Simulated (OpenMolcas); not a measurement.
# C2H6O (SMILES COC): levels of theory compared

Wanted: a comparison of 6 runs (HF/3-21G, B3LYP/6-31G*, PBE0/def2-SVP, MP2/4-31G, MP2/def2-TZVP) of C2H6O. 

Program for the calculation: OpenMolcas 26.06.

9 further runs of the same task are left out: 9 set aside as unsound or not needed.

## 1. The system as given

C2H6O: 9 atoms, total charge 0, spin state singlet. As SMILES, `COC`. The shape is that of a GFN2-xTB optimisation.

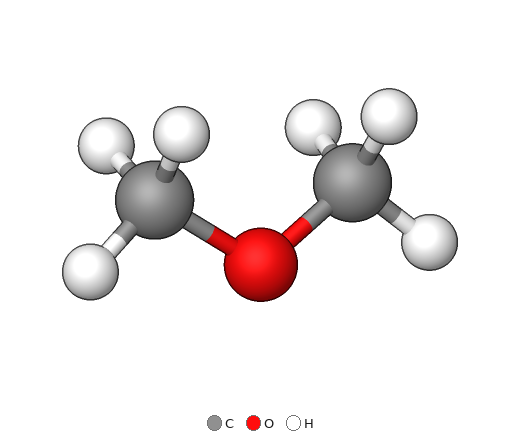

The structure, seen from a chosen angle (carbon grey, oxygen red, hydrogen white).

## 2. Energy and forces at HF/3-21G (run 1)

Contents of geom.xyz:

```xyz
9

C     -0.420350     0.881310    -0.645970
O      0.556900    -0.124840    -0.586930
C      0.478710    -0.894170     0.584410
H     -1.431700     0.455880    -0.620160
H     -0.272100     1.406420    -1.587180
H     -0.316270     1.587960     0.187470
H     -0.490980    -1.402430     0.663670
H      1.272810    -1.635750     0.525690
H      0.622970    -0.274380     1.479000
```

Contents of run.input:

```
&GATEWAY
  BasLib
  $CurrDir
  Coord
  geom.xyz
  Basis
  3-21G
  Group
  NoSym

&SEWARD

&SCF
  Thresholds
  1e-10 1e-07 1e-07 1e-05
  PrOrbitals
  1 2

&ALASKA
```

The basis set 3-21G is read from a file made from the Basis Set Exchange's data (not shown).

Run with:

```sh
$ export MOLCAS_MEM=1860
$ pymolcas run.input > run.log
```

The log of the run:

```text
--- Start Module: gateway ---
[...]
--- Stop Module: gateway /rc=_RC_ALL_IS_WELL_ ---
[...]
      Basis functions           39
[...]
--- Start Module: scf ---
[...]
       Convergence after  12 Iterations
[...]
::    Total SCF energy                               -153.2114288364
[...]
      Total spin, S                                     0.0000000000
[...]
      Total electronic charge=   26.000000
      Total            charge=   -0.000000
[...]
      Dipole Moment (debye):
      Origin of the operator (angstrom)=    0.1952   -0.0437   -0.2057
                   X= -1.1996E+00               Y=  2.6886E-01               Z=  1.2620E+00           Total=  1.7618E+00
      Quadrupole Moment (debye*angstrom):
[...]
--- Stop Module: scf /rc=_RC_ALL_IS_WELL_ ---
--- Start Module: alaska ---
[...]
 *              Molecular gradients               *
 **************************************************
  Irreducible representation: a
 ------------------------------------------------------------------------------------------
                              X                       Y                       Z
 ------------------------------------------------------------------------------------------
  C1                1.42988847866143E-02   -1.81144561544992E-02    5.59414043632811E-03
  O2               -1.10356295798715E-02    2.39222542540118E-03    1.17556496236171E-02
  C3               -2.79819874828582E-03    1.56226858636206E-02   -1.81287010715283E-02
  H4               -5.52355865917686E-03   -4.52934107973346E-03    1.72957350453168E-04
  H5                3.01058720267740E-03    1.10920269258741E-03   -5.79968246370610E-03
  H6                2.25175961420415E-03    3.55613499273799E-03    5.88314430955017E-03
  H7               -6.68113615873844E-03   -2.50258295815131E-03   -1.23426211222155E-03
  H8                5.23424005226669E-03   -3.09066239496003E-03   -2.85697502727078E-03
[...]
--- Stop Module: alaska /rc=_RC_ALL_IS_WELL_ ---
[...]
```

Run time: 2.1 s. Hardware: 1 thread of Intel Xeon Platinum 8488C (Sapphire Rapids), shared host; peak memory 0.37 GiB.

## 3. Energy and gradient at B3LYP/6-31G(d) (spherical functions) (run 2)

Contents of struct.xyz:

```xyz
9

C     -0.420350     0.881310    -0.645970
O      0.556900    -0.124840    -0.586930
C      0.478710    -0.894170     0.584410
H     -1.431700     0.455880    -0.620160
H     -0.272100     1.406420    -1.587180
H     -0.316270     1.587960     0.187470
H     -0.490980    -1.402430     0.663670
H      1.272810    -1.635750     0.525690
H      0.622970    -0.274380     1.479000
```

Contents of run.inp:

```
* C2H6O Kohn-Sham DFT

&GATEWAY
 BasLib
 $CurrDir
 Coord
 struct.xyz
 Basis
 6-31Gs
 Group
 NoSym

&SEWARD
 GridInput
 Grid=UltraFine
 End of Grid

&SCF
 KSDFT
 B3LYP
 Thresholds
 1e-10 1e-07 1e-07 1e-05
 PrOrbitals
 1 2

&ALASKA
```

The basis set 6-31G* is read from a file made from the Basis Set Exchange's data (not shown).

Run with:

```sh
$ export MOLCAS_MEM=1860
$ pymolcas run.inp > run.log
```

The log of the run:

```text
--- Start Module: gateway ---
[...]
--- Stop Module: gateway /rc=_RC_ALL_IS_WELL_ ---
[...]
      Basis functions           54
[...]
--- Start Module: scf ---
[...]
       Convergence after  12 Iterations
[...]
::    Total KS-DFT energy                            -155.0221904379
[...]
      Total spin, S                                     0.0000000000
[...]
      Total electronic charge=   26.000000
      Total            charge=   -0.000000
[...]
      Dipole Moment (debye):
      Origin of the operator (angstrom)=    0.1952   -0.0437   -0.2057
                   X= -8.4417E-01               Y=  1.8935E-01               Z=  8.8750E-01           Total=  1.2394E+00
      Quadrupole Moment (debye*angstrom):
[...]
--- Stop Module: scf /rc=_RC_ALL_IS_WELL_ ---
[...]
--- Start Module: alaska ---
[...]
 *              Molecular gradients               *
 **************************************************
  Irreducible representation: a
 ------------------------------------------------------------------------------------------
                              X                       Y                       Z
 ------------------------------------------------------------------------------------------
  C1               -2.00001587027554E-03    2.63605226193864E-03   -9.13489846673166E-04
  O2               -4.35577532175113E-03    9.21345598732914E-04    4.70300450672934E-03
  C3                4.52514748185029E-04   -2.23096999766526E-03    2.16877446343933E-03
  H4                3.99058233696925E-03   -1.64789949968158E-04    1.18084843445915E-04
  H5                8.72009222278286E-04   -2.85282688295840E-03    2.71979799396327E-03
  H6                8.91483472710078E-04   -3.16089519518270E-03   -2.06053336614032E-03
  H7                2.58255570451249E-03    2.38645367207146E-03   -1.62096580166537E-03
  H8               -2.05820601820861E-03    3.03511911340593E-03   -1.37735256262764E-03
[...]
--- Stop Module: alaska /rc=_RC_ALL_IS_WELL_ ---
[...]
```

Run time: 20 s. Hardware: 1 thread of Intel Xeon Platinum 8488C (Sapphire Rapids), shared host; peak memory 0.39 GiB.

Runs 3 to 5 aren't shown in full; the table further down has their settings and results.

## 4. A single-point energy at MP2/def2-TZVP (run 6)

Contents of job.input:

```
* C2H6O MP2
>>> EXPORT MOLCAS_PRINT=2
&GATEWAY
BasLib
$CurrDir
Coord
9
angstrom
C       -0.420350       0.881310      -0.645970
O        0.556900      -0.124840      -0.586930
C        0.478710      -0.894170       0.584410
H       -1.431700       0.455880      -0.620160
H       -0.272100       1.406420      -1.587180
H       -0.316270       1.587960       0.187470
H       -0.490980      -1.402430       0.663670
H        1.272810      -1.635750       0.525690
H        0.622970      -0.274380       1.479000
Basis
def2-TZVP
Group
NoSym
&SEWARD
&SCF
Thresholds
1e-10 1e-07 1e-07 1e-05
PrOrbitals
1 2
&MBPT2
Frozen
3
```

The basis set def2-TZVP is read from a file made from the Basis Set Exchange's data (not shown).

Run with:

```sh
$ export MOLCAS_MEM=1860
$ pymolcas job.input > job.log
```

The log of the run:

```text
--- Start Module: gateway ---
[...]
--- Stop Module: gateway /rc=_RC_ALL_IS_WELL_ ---
[...]
      Basis functions          129
[...]
--- Start Module: scf ---
[...]
       Convergence after  12 Iterations
[...]
::    Total SCF energy                               -154.1304009392
[...]
      Total spin, S                                     0.0000000000
[...]
      Total electronic charge=   26.000000
      Total            charge=   -0.000000
[...]
      Dipole Moment (debye):
      Origin of the operator (angstrom)=    0.1952   -0.0437   -0.2057
                   X= -9.5516E-01               Y=  2.1448E-01               Z=  1.0046E+00           Total=  1.4027E+00
      Quadrupole Moment (debye*angstrom):
[...]
--- Stop Module: scf /rc=_RC_ALL_IS_WELL_ ---
[...]
--- Start Module: mbpt2 ---
[...]
WARNING!
Default frozen orbitals as non valence orbitals is overwritten by user input.
Default values:   3
[...]
       Reference weight ( Cref**2 )         =        0.86128
::    Total MBPT2 energy                             -154.7100684536
[...]
      Total MBPT2 calculations                           0.97      1.22
--- Stop Module: mbpt2 /rc=_RC_ALL_IS_WELL_ ---
[...]
```

It took 24 s on 1 thread of Intel Xeon Platinum 8488C (Sapphire Rapids), shared host; peak memory 0.89 GiB.

## 5. All runs side by side

```csv
run,level,integration grid,Cartesian functions,energy (Eh),dipole moment (D) of the reference,HOMO energy (eV),LUMO energy (eV),wall time
1,HF/3-21G,–,no,-153.211429,1.76,-11.13,7.13,2.1 s
2,B3LYP/6-31G* (spherical functions),UltraFine,no,-155.022190,1.24,-6.81,2.53,20 s
3,B3LYP/6-31G* (Cartesian functions),UltraFine,yes,-155.024778,1.25,-6.82,2.52,21 s
4,PBE0/def2-SVP,UltraFine,no,-154.724897,1.31,-7.21,1.97,26 s
5,MP2/4-31G,–,no,-154.143115,1.96,-11.34,6.34,2.6 s
6,MP2/def2-TZVP,–,no,-154.710068,1.40,-11.50,3.96,24 s
```

## 6. Outcome

| quantity | value |
| --- | --- |
| run 6: total energy | -154.71007 Eh |
| run 6: dipole moment (mean-field density) | 1.40 D |
| run 6: HOMO energy (Hartree–Fock orbitals) | -11.50 eV |
| run 6: LUMO energy (Hartree–Fock orbitals) | 3.96 eV |
| run 6: HOMO–LUMO gap (Hartree–Fock orbitals) | 15.46 eV |
| run 6: correlation energy (3 core orbitals frozen) | -579.7 mEh |

Over runs 1, 2, 3, 4 the dipole moment (its size) runs from 1.24 D (B3LYP/6-31G*) to 1.76 D (HF/3-21G). The two ends differ in method and basis. Over runs 1, 2, 3, 4 the HOMO–LUMO gap runs from 9.18 eV (PBE0/def2-SVP) to 18.25 eV (HF/3-21G). Totals of different functionals can't be ranked against each other. All runs together took 95 s, the longest 26 s.
